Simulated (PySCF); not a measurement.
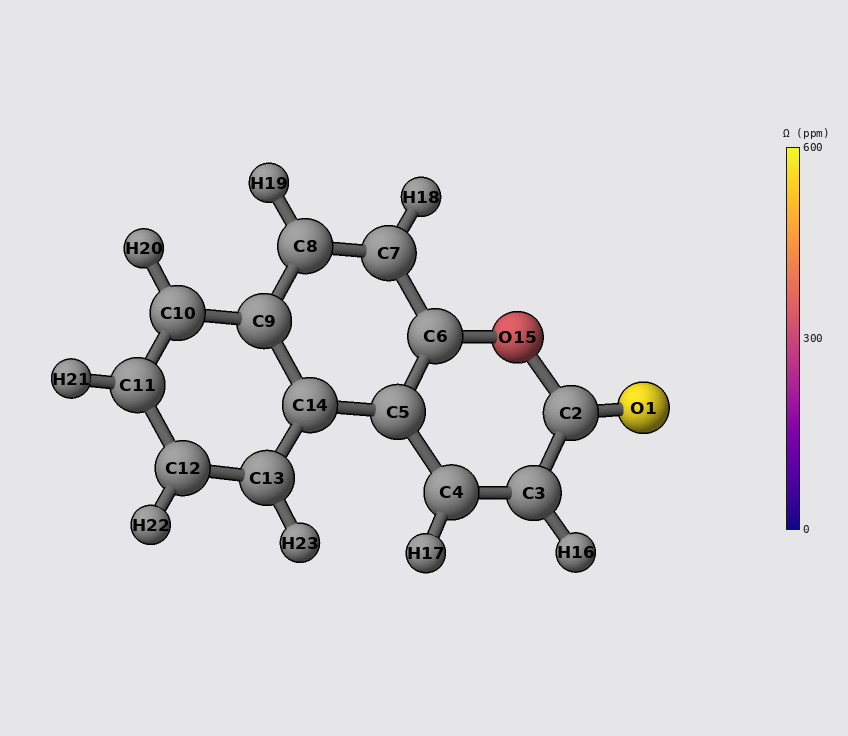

The O atoms are coloured by the span of their shielding tensor. Computed geometry: GFN2-xTB optimisation. No frequency run is at hand to confirm it as a minimum. Method: GIAO KT3/pcSseg-1 NMR shielding, non-relativistic, gas phase (PySCF 2.14.0). Principal shieldings σ11 ≤ σ22 ≤ σ33, span Ω = σ33 − σ11, skew κ = 3(σiso − σ22)/Ω.

Question: Which O atom has the most anisotropic shielding?

Answer: O1, with a span of 566 ppm.

Give the shielding tensors of the O atoms.

| atom | σ11 | σ22 | σ33 | σiso | Ω | κ |
| --- | --- | --- | --- | --- | --- | --- |
| O1 | −309.7 | −165.6 | 256.6 | −72.9 | 566.3 | 0.49 |
| O15 | −118.4 | 48.0 | 228.5 | 52.7 | 346.9 | 0.04 |

Shieldings and span in ppm.

Cost: the KT3/pcSseg-1 NMR shielding run behind this (23 atoms in its input) needed 23 s of wall time on one thread of Arm Neoverse V1, with a peak memory of 0.54 GiB. The host was shared with other jobs.
